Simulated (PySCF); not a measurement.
```xyz
5
charge 0, multiplicity 1
Si   -0.6501   -0.6033   -1.1485
H    -0.9661   -1.0818    0.2210
H     0.7657   -0.9165   -1.4678
H    -1.5393   -1.2795   -2.1266
H    -0.8606    0.8647   -1.2207
```

Work out the structure from the coordinates.

The molecule is SiH₄. This geometry has Td symmetry. Coordination: 1 Si tetrahedral.

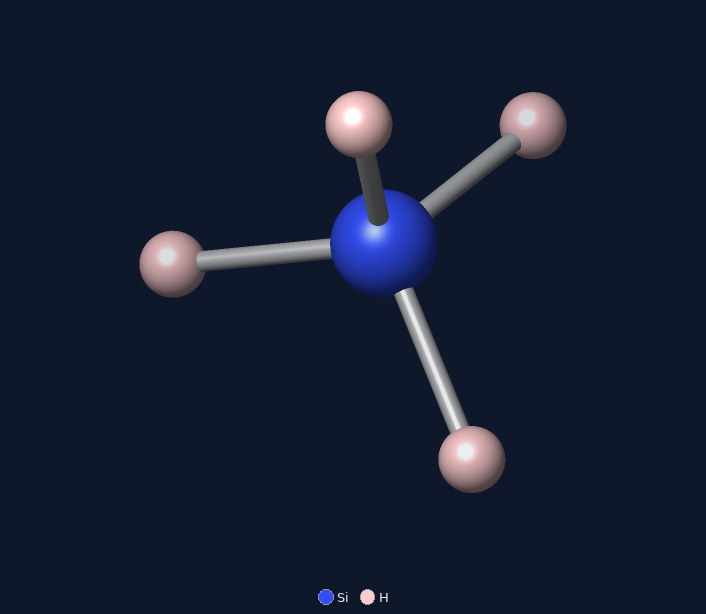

The picture comes from a calculation with PySCF.

The MP2/def2-QZVPP run behind this (5 atoms in its input) took 0.9 s on 4 threads of Arm Neoverse V2. The host was shared, so the time is rough.
